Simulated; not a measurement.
**Molecular dynamics, with input and output: SnH2Cl4 (part 1 of 3)**

- system: SnH2Cl4
- method: RKS BHLYP/def2-SVP

It belongs to a series of runs on one base structure; here: dynamics from the highest image of the converged band. Figures and captions count atoms from 1; the log counts them from 0 in places.

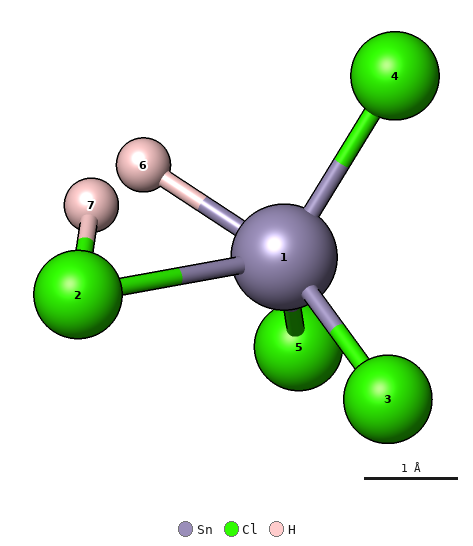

Figure 1. The input geometry (ball-and-stick view, seen at a tilt; atoms are numbered from 1 in the order of the input). Sticks mark near contacts.

Key numbers

```csv
quantity,value
outcome,finished
mean temperature over the second half,1732 K
trajectory,"200 steps, 100 fs"
ensemble,nve
temperature in the input,100.0 K
time step,0.5 fs
potential energy (last step),−55939.9519 eV
mean-field energy (last step),−55939.9519 eV
largest force (length of the vector) (last step),1.716 eV/Å
hardware,"4 threads of Arm Neoverse V1, 24 GiB of memory available, shared host"
wall time,7.4 min (CPU time 28 min)
peak memory,0.3 GiB
```

So short a trajectory is not equilibrated.

Input
```yaml
crystal:
  periodic: [false, false, false]
  atoms:
    - { symbol: Sn, position_ang: [-0.335338, -4.0e-06, -0.087783] }
    - { symbol: Cl, position_ang: [0.018205, 3.7e-05, 2.55844] }
    - { symbol: Cl, position_ang: [1.973695, -1.7e-05, -0.388648] }
    - { symbol: Cl, position_ang: [-0.976495, 1.987912, -1.113554] }
    - { symbol: Cl, position_ang: [-0.9765, -1.9879, -1.113594] }
    - { symbol: H, position_ang: [-1.912405, -2.7e-05, 0.963535] }
    - { symbol: H, position_ang: [-1.346364, -2.0e-06, 1.830104] }
basis:
  gaussian: { orbitals: def2-SVP }
hamiltonian:
  xc: { name: BHLYP }
md:
  timestep: 0.5
  n_steps: 200
  ensemble: nve
  temperature: 100.0
  initial_velocities: maxwell_boltzmann
  seed: 4615
```

Launch command:
```bash
dft run input.yaml --threads 4 --pin off --max-ram 5120MiB --backend cpu --events-out ev --progress --plain --runs-dir out
```

The program's output
```
Engine: dft, aarch64-unknown-linux-gnu
Functional definition: BHLYP
  parameter a = 0.5
  exchange = (1 - a)*b88_x + a*exact_x
  correlation = lyp_c
1154 factors; integrals over basis functions are off by at most 3.3e-4 eV
mean field evaluation 1: about -55936.9355 eV, gradient 2.4e1 eV
mean field evaluation 2: about -55936.7771 eV, gradient 2.7e1 eV
mean field evaluation 4: about -55938.6631 eV, gradient 5.0e-1 eV
mean field evaluation 8: about -55938.6696 eV, gradient 7.6e-3 eV
mean field -55938.66955887 eV, -2055.7081896966 hartree, gradient 5.0e-5 eV, S^2 0.000000; 0 other end points of the search recorded, 0 dependent functions left out
the calculation of the forces begins
reference -55938.66973099 eV, -2055.7081960216 hartree; 46, 46 occupied and 62, 62 virtual orbitals, 1154 factors
md step     0: t =     0.00 fs  T =   100.0 K  F+E_penalty+E_count = -55938.66955887 eV  E_kin = 0.064630 eV  conserved = -55938.60492887 eV  (24 SCF iters)
these checks for a lower state are left out or cut short: starts, cluster_reference, orbital_swaps, neighbouring_geometries, increment
1154 factors; integrals over basis functions are off by at most 3.4e-4 eV
mean field evaluation 16: about -55938.6691 eV, gradient 3.5e-1 eV
mean field -55938.66922974 eV, -2055.7081776010 hartree, gradient 2.6e-5 eV, S^2 0.000000; 0 other end points of the search recorded, 0 dependent functions left out
the calculation of the forces begins
reference -55938.66940187 eV, -2055.7081839269 hartree; 46, 46 occupied and 62, 62 virtual orbitals, 1154 factors
md step     1: t =     0.50 fs  T =    99.5 K  F+E_penalty+E_count = -55938.66922974 eV  E_kin = 0.064303 eV  conserved = -55938.60492713 eV  (23 SCF iters)
[... from here on the SCF iterations and repeated set-up lines of each step are left out, up to the last step ...]
md step     2: t =     1.00 fs  T =    98.0 K  F+E_penalty+E_count = -55938.66824989 eV  E_kin = 0.063327 eV  conserved = -55938.60492266 eV  (23 SCF iters)
md step     3: t =     1.50 fs  T =    95.6 K  F+E_penalty+E_count = -55938.66668883 eV  E_kin = 0.061773 eV  conserved = -55938.60491585 eV  (23 SCF iters)
md step     4: t =     2.00 fs  T =    92.4 K  F+E_penalty+E_count = -55938.66465350 eV  E_kin = 0.059746 eV  conserved = -55938.60490723 eV  (23 SCF iters)
md step     5: t =     2.50 fs  T =    88.8 K  F+E_penalty+E_count = -55938.66227971 eV  E_kin = 0.057382 eV  conserved = -55938.60489747 eV  (23 SCF iters)
md step     6: t =     3.00 fs  T =    84.8 K  F+E_penalty+E_count = -55938.65972161 eV  E_kin = 0.054834 eV  conserved = -55938.60488731 eV  (23 SCF iters)
md step     7: t =     3.50 fs  T =    80.9 K  F+E_penalty+E_count = -55938.65714009 eV  E_kin = 0.052263 eV  conserved = -55938.60487748 eV  (23 SCF iters)
md step     8: t =     4.00 fs  T =    77.1 K  F+E_penalty+E_count = -55938.65469118 eV  E_kin = 0.049823 eV  conserved = -55938.60486864 eV  (23 SCF iters)
md step     9: t =     4.50 fs  T =    73.7 K  F+E_penalty+E_count = -55938.65251522 eV  E_kin = 0.047654 eV  conserved = -55938.60486130 eV  (23 SCF iters)
md step    10: t =     5.00 fs  T =    71.0 K  F+E_penalty+E_count = -55938.65072789 eV  E_kin = 0.045872 eV  conserved = -55938.60485606 eV  (20 SCF iters)
md step    11: t =     5.50 fs  T =    68.9 K  F+E_penalty+E_count = -55938.64941280 eV  E_kin = 0.044560 eV  conserved = -55938.60485312 eV  (20 SCF iters)
md step    12: t =     6.00 fs  T =    67.7 K  F+E_penalty+E_count = -55938.64861737 eV  E_kin = 0.043765 eV  conserved = -55938.60485254 eV  (20 SCF iters)
md step    13: t =     6.50 fs  T =    67.3 K  F+E_penalty+E_count = -55938.64835114 eV  E_kin = 0.043497 eV  conserved = -55938.60485427 eV  (20 SCF iters)
md step    14: t =     7.00 fs  T =    67.7 K  F+E_penalty+E_count = -55938.64858698 eV  E_kin = 0.043729 eV  conserved = -55938.60485801 eV  (21 SCF iters)
md step    15: t =     7.50 fs  T =    68.7 K  F+E_penalty+E_count = -55938.64926505 eV  E_kin = 0.044402 eV  conserved = -55938.60486350 eV  (21 SCF iters)
md step    16: t =     8.00 fs  T =    70.3 K  F+E_penalty+E_count = -55938.65029861 eV  E_kin = 0.045428 eV  conserved = -55938.60487016 eV  (24 SCF iters)
md step    17: t =     8.50 fs  T =    72.3 K  F+E_penalty+E_count = -55938.65158209 eV  E_kin = 0.046705 eV  conserved = -55938.60487749 eV  (24 SCF iters)
md step    18: t =     9.00 fs  T =    74.4 K  F+E_penalty+E_count = -55938.65299981 eV  E_kin = 0.048115 eV  conserved = -55938.60488479 eV  (24 SCF iters)
md step    19: t =     9.50 fs  T =    76.7 K  F+E_penalty+E_count = -55938.65443577 eV  E_kin = 0.049544 eV  conserved = -55938.60489153 eV  (24 SCF iters)
md step    20: t =    10.00 fs  T =    78.7 K  F+E_penalty+E_count = -55938.65578276 eV  E_kin = 0.050886 eV  conserved = -55938.60489720 eV  (24 SCF iters)
md step    21: t =    10.50 fs  T =    80.5 K  F+E_penalty+E_count = -55938.65695085 eV  E_kin = 0.052050 eV  conserved = -55938.60490135 eV  (25 SCF iters)
md step    22: t =    11.00 fs  T =    82.0 K  F+E_penalty+E_count = -55938.65787456 eV  E_kin = 0.052971 eV  conserved = -55938.60490375 eV  (24 SCF iters)
md step    23: t =    11.50 fs  T =    83.0 K  F+E_penalty+E_count = -55938.65851762 eV  E_kin = 0.053614 eV  conserved = -55938.60490399 eV  (24 SCF iters)
md step    24: t =    12.00 fs  T =    83.5 K  F+E_penalty+E_count = -55938.65887677 eV  E_kin = 0.053975 eV  conserved = -55938.60490214 eV  (24 SCF iters)
md step    25: t =    12.50 fs  T =    83.7 K  F+E_penalty+E_count = -55938.65898217 eV  E_kin = 0.054084 eV  conserved = -55938.60489823 eV  (24 SCF iters)
md step    26: t =    13.00 fs  T =    83.6 K  F+E_penalty+E_count = -55938.65889656 eV  E_kin = 0.054004 eV  conserved = -55938.60489244 eV  (24 SCF iters)
md step    27: t =    13.50 fs  T =    83.3 K  F+E_penalty+E_count = -55938.65871262 eV  E_kin = 0.053827 eV  conserved = -55938.60488521 eV  (24 SCF iters)
md step    28: t =    14.00 fs  T =    83.0 K  F+E_penalty+E_count = -55938.65854843 eV  E_kin = 0.053672 eV  conserved = -55938.60487640 eV  (24 SCF iters)
md step    29: t =    14.50 fs  T =    83.1 K  F+E_penalty+E_count = -55938.65854437 eV  E_kin = 0.053678 eV  conserved = -55938.60486646 eV  (25 SCF iters)
md step    30: t =    15.00 fs  T =    83.6 K  F+E_penalty+E_count = -55938.65885864 eV  E_kin = 0.054003 eV  conserved = -55938.60485553 eV  (24 SCF iters)
md step    31: t =    15.50 fs  T =    84.8 K  F+E_penalty+E_count = -55938.65966500 eV  E_kin = 0.054821 eV  conserved = -55938.60484368 eV  (24 SCF iters)
md step    32: t =    16.00 fs  T =    87.1 K  F+E_penalty+E_count = -55938.66115214 eV  E_kin = 0.056321 eV  conserved = -55938.60483074 eV  (24 SCF iters)
md step    33: t =    16.50 fs  T =    90.8 K  F+E_penalty+E_count = -55938.66352594 eV  E_kin = 0.058709 eV  conserved = -55938.60481661 eV  (24 SCF iters)
md step    34: t =    17.00 fs  T =    96.3 K  F+E_penalty+E_count = -55938.66701347 eV  E_kin = 0.062213 eV  conserved = -55938.60480093 eV  (24 SCF iters)
md step    35: t =    17.50 fs  T =   103.8 K  F+E_penalty+E_count = -55938.67186899 eV  E_kin = 0.067085 eV  conserved = -55938.60478352 eV  (29 SCF iters)
md step    36: t =    18.00 fs  T =   113.9 K  F+E_penalty+E_count = -55938.67837898 eV  E_kin = 0.073614 eV  conserved = -55938.60476477 eV  (29 SCF iters)
md step    37: t =    18.50 fs  T =   127.1 K  F+E_penalty+E_count = -55938.68686099 eV  E_kin = 0.082115 eV  conserved = -55938.60474563 eV  (29 SCF iters)
md step    38: t =    19.00 fs  T =   143.8 K  F+E_penalty+E_count = -55938.69765054 eV  E_kin = 0.092921 eV  conserved = -55938.60472928 eV  (29 SCF iters)
md step    39: t =    19.50 fs  T =   164.5 K  F+E_penalty+E_count = -55938.71106175 eV  E_kin = 0.106340 eV  conserved = -55938.60472173 eV  (29 SCF iters)
md step    40: t =    20.00 fs  T =   189.7 K  F+E_penalty+E_count = -55938.72730697 eV  E_kin = 0.122574 eV  conserved = -55938.60473307 eV  (29 SCF iters)
md step    41: t =    20.50 fs  T =   219.1 K  F+E_penalty+E_count = -55938.74635855 eV  E_kin = 0.141579 eV  conserved = -55938.60477905 eV  (25 SCF iters)
md step    42: t =    21.00 fs  T =   252.0 K  F+E_penalty+E_count = -55938.76773899 eV  E_kin = 0.162861 eV  conserved = -55938.60487846 eV  (29 SCF iters)
md step    43: t =    21.50 fs  T =   286.6 K  F+E_penalty+E_count = -55938.79026402 eV  E_kin = 0.185214 eV  conserved = -55938.60505012 eV  (29 SCF iters)
md step    44: t =    22.00 fs  T =   319.5 K  F+E_penalty+E_count = -55938.81181249 eV  E_kin = 0.206514 eV  conserved = -55938.60529846 eV  (28 SCF iters)
md step    45: t =    22.50 fs  T =   346.2 K  F+E_penalty+E_count = -55938.82931793 eV  E_kin = 0.223723 eV  conserved = -55938.60559500 eV  (28 SCF iters)
md step    46: t =    23.00 fs  T =   361.2 K  F+E_penalty+E_count = -55938.83926730 eV  E_kin = 0.233414 eV  conserved = -55938.60585369 eV  (28 SCF iters)
md step    47: t =    23.50 fs  T =   360.6 K  F+E_penalty+E_count = -55938.83899753 eV  E_kin = 0.233062 eV  conserved = -55938.60593539 eV  (28 SCF iters)
md step    48: t =    24.00 fs  T =   345.0 K  F+E_penalty+E_count = -55938.82869841 eV  E_kin = 0.222996 eV  conserved = -55938.60570201 eV  (28 SCF iters)
md step    49: t =    24.50 fs  T =   322.0 K  F+E_penalty+E_count = -55938.81323807 eV  E_kin = 0.208099 eV  conserved = -55938.60513928 eV  (28 SCF iters)
md step    50: t =    25.00 fs  T =   305.7 K  F+E_penalty+E_count = -55938.80206839 eV  E_kin = 0.197605 eV  conserved = -55938.60446302 eV  (28 SCF iters)
md step    51: t =    25.50 fs  T =   312.2 K  F+E_penalty+E_count = -55938.80581709 eV  E_kin = 0.201753 eV  conserved = -55938.60406447 eV  (28 SCF iters)
md step    52: t =    26.00 fs  T =   350.1 K  F+E_penalty+E_count = -55938.83054458 eV  E_kin = 0.226301 eV  conserved = -55938.60424397 eV  (28 SCF iters)
md step    53: t =    26.50 fs  T =   415.5 K  F+E_penalty+E_count = -55938.87348583 eV  E_kin = 0.268534 eV  conserved = -55938.60495212 eV  (28 SCF iters)
md step    54: t =    27.00 fs  T =   492.1 K  F+E_penalty+E_count = -55938.92385527 eV  E_kin = 0.318036 eV  conserved = -55938.60581947 eV  (28 SCF iters)
md step    55: t =    27.50 fs  T =   559.9 K  F+E_penalty+E_count = -55938.96827895 eV  E_kin = 0.361837 eV  conserved = -55938.60644187 eV  (28 SCF iters)
md step    56: t =    28.00 fs  T =   603.8 K  F+E_penalty+E_count = -55938.99684748 eV  E_kin = 0.390223 eV  conserved = -55938.60662426 eV  (28 SCF iters)
md step    57: t =    28.50 fs  T =   618.6 K  F+E_penalty+E_count = -55939.00623600 eV  E_kin = 0.399829 eV  conserved = -55938.60640748 eV  (27 SCF iters)
md step    58: t =    29.00 fs  T =   608.6 K  F+E_penalty+E_count = -55938.99931717 eV  E_kin = 0.393362 eV  conserved = -55938.60595556 eV  (28 SCF iters)
md step    59: t =    29.50 fs  T =   583.9 K  F+E_penalty+E_count = -55938.98280021 eV  E_kin = 0.377360 eV  conserved = -55938.60543996 eV  (24 SCF iters)
md step    60: t =    30.00 fs  T =   556.4 K  F+E_penalty+E_count = -55938.96460975 eV  E_kin = 0.359626 eV  conserved = -55938.60498330 eV  (29 SCF iters)
md step    61: t =    30.50 fs  T =   537.3 K  F+E_penalty+E_count = -55938.95192736 eV  E_kin = 0.347277 eV  conserved = -55938.60465010 eV  (28 SCF iters)
md step    62: t =    31.00 fs  T =   534.8 K  F+E_penalty+E_count = -55938.95008715 eV  E_kin = 0.345624 eV  conserved = -55938.60446307 eV  (28 SCF iters)
md step    63: t =    31.50 fs  T =   553.5 K  F+E_penalty+E_count = -55938.96212990 eV  E_kin = 0.357707 eV  conserved = -55938.60442251 eV  (29 SCF iters)
md step    64: t =    32.00 fs  T =   594.5 K  F+E_penalty+E_count = -55938.98873211 eV  E_kin = 0.384210 eV  conserved = -55938.60452207 eV  (28 SCF iters)
md step    65: t =    32.50 fs  T =   655.3 K  F+E_penalty+E_count = -55939.02827644 eV  E_kin = 0.423520 eV  conserved = -55938.60475690 eV  (27 SCF iters)
md step    66: t =    33.00 fs  T =   730.0 K  F+E_penalty+E_count = -55939.07694673 eV  E_kin = 0.471827 eV  conserved = -55938.60512007 eV  (27 SCF iters)
md step    67: t =    33.50 fs  T =   809.7 K  F+E_penalty+E_count = -55939.12889080 eV  E_kin = 0.523301 eV  conserved = -55938.60558940 eV  (28 SCF iters)
md step    68: t =    34.00 fs  T =   882.8 K  F+E_penalty+E_count = -55939.17665515 eV  E_kin = 0.570551 eV  conserved = -55938.60610394 eV  (28 SCF iters)
md step    69: t =    34.50 fs  T =   937.2 K  F+E_penalty+E_count = -55939.21223329 eV  E_kin = 0.605694 eV  conserved = -55938.60653911 eV  (27 SCF iters)
md step    70: t =    35.00 fs  T =   962.9 K  F+E_penalty+E_count = -55939.22904767 eV  E_kin = 0.622339 eV  conserved = -55938.60670857 eV  (27 SCF iters)
md step    71: t =    35.50 fs  T =   956.7 K  F+E_penalty+E_count = -55939.22476673 eV  E_kin = 0.618339 eV  conserved = -55938.60642792 eV  (27 SCF iters)
md step    72: t =    36.00 fs  T =   925.7 K  F+E_penalty+E_count = -55939.20392716 eV  E_kin = 0.598269 eV  conserved = -55938.60565818 eV  (28 SCF iters)
md step    73: t =    36.50 fs  T =   887.5 K  F+E_penalty+E_count = -55939.17825254 eV  E_kin = 0.573599 eV  conserved = -55938.60465310 eV  (28 SCF iters)
md step    74: t =    37.00 fs  T =   864.6 K  F+E_penalty+E_count = -55939.16270860 eV  E_kin = 0.558790 eV  conserved = -55938.60391856 eV  (28 SCF iters)
md step    75: t =    37.50 fs  T =   873.0 K  F+E_penalty+E_count = -55939.16810493 eV  E_kin = 0.564216 eV  conserved = -55938.60388913 eV  (27 SCF iters)
md step    76: t =    38.00 fs  T =   913.4 K  F+E_penalty+E_count = -55939.19489133 eV  E_kin = 0.590322 eV  conserved = -55938.60456887 eV  (27 SCF iters)
md step    77: t =    38.50 fs  T =   971.0 K  F+E_penalty+E_count = -55939.23309401 eV  E_kin = 0.627563 eV  conserved = -55938.60553069 eV  (24 SCF iters)
md step    78: t =    39.00 fs  T =  1024.5 K  F+E_penalty+E_count = -55939.26840986 eV  E_kin = 0.662137 eV  conserved = -55938.60627295 eV  (28 SCF iters)
md step    79: t =    39.50 fs  T =  1056.8 K  F+E_penalty+E_count = -55939.28954667 eV  E_kin = 0.683004 eV  conserved = -55938.60654222 eV  (28 SCF iters)
md step    80: t =    40.00 fs  T =  1061.1 K  F+E_penalty+E_count = -55939.29216658 eV  E_kin = 0.685791 eV  conserved = -55938.60637535 eV  (28 SCF iters)
md step    81: t =    40.50 fs  T =  1040.8 K  F+E_penalty+E_count = -55939.27859586 eV  E_kin = 0.672640 eV  conserved = -55938.60595580 eV  (28 SCF iters)
md step    82: t =    41.00 fs  T =  1005.3 K  F+E_penalty+E_count = -55939.25521427 eV  E_kin = 0.649744 eV  conserved = -55938.60547010 eV  (27 SCF iters)
md step    83: t =    41.50 fs  T =   966.4 K  F+E_penalty+E_count = -55939.22962687 eV  E_kin = 0.624584 eV  conserved = -55938.60504325 eV  (27 SCF iters)
md step    84: t =    42.00 fs  T =   934.4 K  F+E_penalty+E_count = -55939.20866748 eV  E_kin = 0.603930 eV  conserved = -55938.60473749 eV  (27 SCF iters)
md step    85: t =    42.50 fs  T =   917.2 K  F+E_penalty+E_count = -55939.19734446 eV  E_kin = 0.592776 eV  conserved = -55938.60456880 eV  (27 SCF iters)
md step    86: t =    43.00 fs  T =   919.0 K  F+E_penalty+E_count = -55939.19846105 eV  E_kin = 0.593922 eV  conserved = -55938.60453886 eV  (27 SCF iters)
md step    87: t =    43.50 fs  T =   940.6 K  F+E_penalty+E_count = -55939.21254693 eV  E_kin = 0.607902 eV  conserved = -55938.60464447 eV  (28 SCF iters)
md step    88: t =    44.00 fs  T =   979.4 K  F+E_penalty+E_count = -55939.23789649 eV  E_kin = 0.633012 eV  conserved = -55938.60488401 eV  (28 SCF iters)
md step    89: t =    44.50 fs  T =  1029.5 K  F+E_penalty+E_count = -55939.27062954 eV  E_kin = 0.665378 eV  conserved = -55938.60525110 eV  (29 SCF iters)
md step    90: t =    45.00 fs  T =  1081.8 K  F+E_penalty+E_count = -55939.30486831 eV  E_kin = 0.699153 eV  conserved = -55938.60571578 eV  (27 SCF iters)
md step    91: t =    45.50 fs  T =  1125.0 K  F+E_penalty+E_count = -55939.33331018 eV  E_kin = 0.727107 eV  conserved = -55938.60620341 eV  (28 SCF iters)
md step    92: t =    46.00 fs  T =  1148.1 K  F+E_penalty+E_count = -55939.34856789 eV  E_kin = 0.742008 eV  conserved = -55938.60656012 eV  (28 SCF iters)
md step    93: t =    46.50 fs  T =  1143.5 K  F+E_penalty+E_count = -55939.34559792 eV  E_kin = 0.739024 eV  conserved = -55938.60657437 eV  (28 SCF iters)
md step    94: t =    47.00 fs  T =  1112.1 K  F+E_penalty+E_count = -55939.32484100 eV  E_kin = 0.718761 eV  conserved = -55938.60608040 eV  (28 SCF iters)
md step    95: t =    47.50 fs  T =  1066.6 K  F+E_penalty+E_count = -55939.29446636 eV  E_kin = 0.689327 eV  conserved = -55938.60513965 eV  (25 SCF iters)
md step    96: t =    48.00 fs  T =  1028.8 K  F+E_penalty+E_count = -55939.26909724 eV  E_kin = 0.664938 eV  conserved = -55938.60415920 eV  (28 SCF iters)
md step    97: t =    48.50 fs  T =  1021.0 K  F+E_penalty+E_count = -55939.26356031 eV  E_kin = 0.659840 eV  conserved = -55938.60372000 eV  (27 SCF iters)
md step    98: t =    49.00 fs  T =  1052.5 K  F+E_penalty+E_count = -55939.28437198 eV  E_kin = 0.680238 eV  conserved = -55938.60413434 eV  (27 SCF iters)
md step    99: t =    49.50 fs  T =  1114.2 K  F+E_penalty+E_count = -55939.32525635 eV  E_kin = 0.720100 eV  conserved = -55938.60515646 eV  (27 SCF iters)
md step   100: t =    50.00 fs  T =  1182.8 K  F+E_penalty+E_count = -55939.37066736 eV  E_kin = 0.764471 eV  conserved = -55938.60619587 eV  (27 SCF iters)
md step   101: t =    50.50 fs  T =  1234.1 K  F+E_penalty+E_count = -55939.40440106 eV  E_kin = 0.797624 eV  conserved = -55938.60677723 eV  (28 SCF iters)
md step   102: t =    51.00 fs  T =  1253.4 K  F+E_penalty+E_count = -55939.41682100 eV  E_kin = 0.810041 eV  conserved = -55938.60677981 eV  (28 SCF iters)
md step   103: t =    51.50 fs  T =  1238.9 K  F+E_penalty+E_count = -55939.40704384 eV  E_kin = 0.800688 eV  conserved = -55938.60635588 eV  (28 SCF iters)
md step   104: t =    52.00 fs  T =  1199.5 K  F+E_penalty+E_count = -55939.38095771 eV  E_kin = 0.775217 eV  conserved = -55938.60574039 eV  (28 SCF iters)
```
